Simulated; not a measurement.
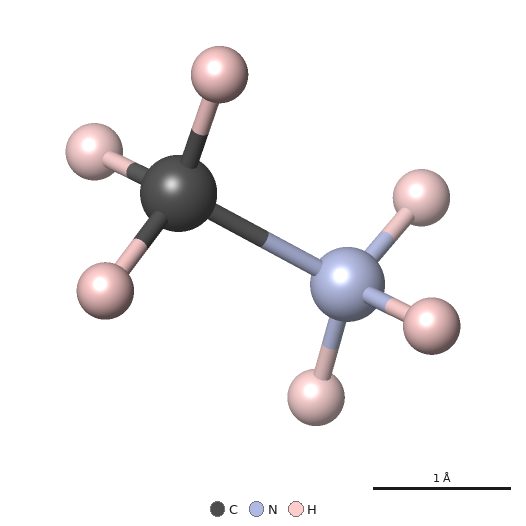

The picture shows the input geometry.

Input file:

```yaml
crystal:
  periodic: [false, false, false]
  atoms:
    - {symbol: C, position_ang: [-0.225149, 0.292953, -0.663406]}
    - {symbol: N, position_ang: [0.218732, -0.284599, 0.644490]}
    - {symbol: H, position_ang: [-0.040977, -0.440831, -1.444615]}
    - {symbol: H, position_ang: [-1.286769, 0.519448, -0.597776]}
    - {symbol: H, position_ang: [0.345608, 1.199314, -0.851535]}
    - {symbol: H, position_ang: [0.065476, 0.371300, 1.413861]}
    - {symbol: H, position_ang: [1.214851, -0.515291, 0.632279]}
    - {symbol: H, position_ang: [-0.291762, -1.142293, 0.866700]}
basis:
  gaussian: {orbitals: "6-31G*"}
total_charge: 1
magnetization: {spin_polarized: true, initial_magnetization: 0}
hamiltonian: {xc: {name: r2SCAN}}
md: {timestep: 0.5 fs, n_steps: 50, ensemble: nvt_nose_hoover, temperature: 500, initial_velocities: maxwell_boltzmann, seed: 94}
```

It was started with:

```sh
dft run in.yaml --threads 2 --pin off --events-out ev --progress --plain --max-ram 32768MiB --backend cpu
```

Result (its end):

```
mean field -2616.00613886 eV, -96.1364524106 hartree, gradient 4.3e-5 eV, S^2 0.000000; 0 other end points of the search recorded, 0 dependent functions left out
the calculation of the forces begins
reference -2616.00614412 eV, -96.1364526037 hartree; 9, 9 occupied and 33, 33 virtual orbitals, 527 factors
md step    49: t =    24.50 fs  T =   238.2 K  F+E_penalty+E_count = -2616.00613886 eV  E_kin = 0.184711 eV  conserved = -2615.82738465 eV  (25 SCF iters)
these checks for a lower state are left out or cut short: starts, cluster_reference, orbital_swaps, neighbouring_geometries, increment
527 factors; integrals over basis functions are off by at most 3.8e-4 eV
mean field -2616.01471580 eV, -96.1367676073 hartree, gradient 4.3e-5 eV, S^2 0.000000; 0 other end points of the search recorded, 0 dependent functions left out
the calculation of the forces begins
reference -2616.01472106 eV, -96.1367678004 hartree; 9, 9 occupied and 33, 33 virtual orbitals, 527 factors
527 factors; integrals over basis functions are off by at most 3.8e-4 eV
mean field -2616.01471580 eV, -96.1367676073 hartree, gradient 4.3e-5 eV, S^2 0.000000; 1 other end points of the search recorded, 0 dependent functions left out
the calculation of the forces begins
reference -2616.01472106 eV, -96.1367678004 hartree; 9, 9 occupied and 33, 33 virtual orbitals, 527 factors
md step    50: t =    25.00 fs  T =   249.0 K  F+E_penalty+E_count = -2616.01471580 eV  E_kin = 0.193090 eV  conserved = -2615.82781243 eV  (26 SCF iters)
Total energy: -2616.01472106 eV, -96.1367678004 hartree
Atom 0 at    -0.226026     0.275509    -0.644789 Å, force     1.191400     1.990428    -1.453597 eV/Å
Atom 1 at     0.212366    -0.281061     0.635017 Å, force     0.451165    -0.695950     0.530693 eV/Å
Atom 2 at    -0.096569    -0.457914    -1.438692 Å, force    -0.007755     0.063928    -0.082248 eV/Å
Atom 3 at    -1.227641     0.656322    -0.593635 Å, force    -0.868934    -0.336665     0.240763 eV/Å
Atom 4 at     0.382956     1.210381    -0.832073 Å, force    -0.310575    -1.159964    -0.066894 eV/Å
Atom 5 at     0.025386     0.425233     1.368664 Å, force    -0.237937    -0.882676     0.282942 eV/Å
Atom 6 at     1.228936    -0.456582     0.657934 Å, force    -0.056749     0.173908    -0.141777 eV/Å
Atom 7 at    -0.207732    -1.227104     0.766515 Å, force    -0.160616     0.846991     0.690118 eV/Å
Dipole moment:     0.159606    -0.175789     0.411336 e Å
```

The calculation finished and met its thresholds.

The calculation behind this (8 atoms in its input) needed 57 s of wall time on 2 threads (processor not recorded). The program was a development build.
